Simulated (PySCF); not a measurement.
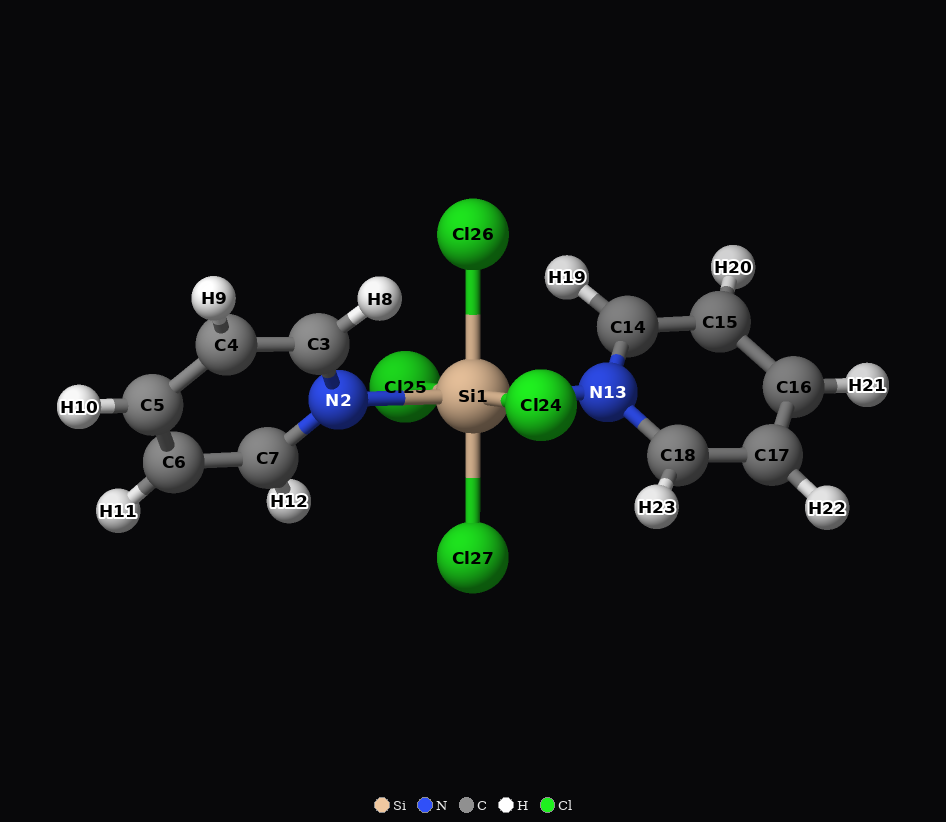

Numbered structure. The computed structure is the end point of a PBE0-D3(BJ)/def2-SVP optimisation. No frequency run is at hand to confirm it as a minimum.

**Describe the coordination of atom 5.**

C5 has 3 neighbours (C4 at 1.39, C6 at 1.39, H10 at 1.09 Å); the arrangement is trigonal planar.

**What is the geometry at C3?**

C3 has 3 neighbours (N2 at 1.34, C4 at 1.39, H8 at 1.09 Å); the arrangement is trigonal planar.

**What is the geometry at Si1?**

Si1 has 6 neighbours (N2 at 2.01, N13 at 2.01, Cl24 at 2.19, Cl25 at 2.19, Cl26 at 2.19, Cl27 at 2.19 Å); the arrangement is octahedral.

**Describe the coordination of atom 4.**

C4 has 3 neighbours (C3 at 1.39, C5 at 1.39, H9 at 1.09 Å); the arrangement is trigonal planar.

**What is the dihedral angle Cl24–Si1–N2–C7?**

135° in size, that is anticlinal.

The PBE0-D3(BJ)/def2-SVP geometry optimisation behind this (27 atoms in its input) took 10 min on 2 threads of Intel Xeon 6975P-C, with a peak memory of 3.2 GiB. The host was shared, so the time is rough.
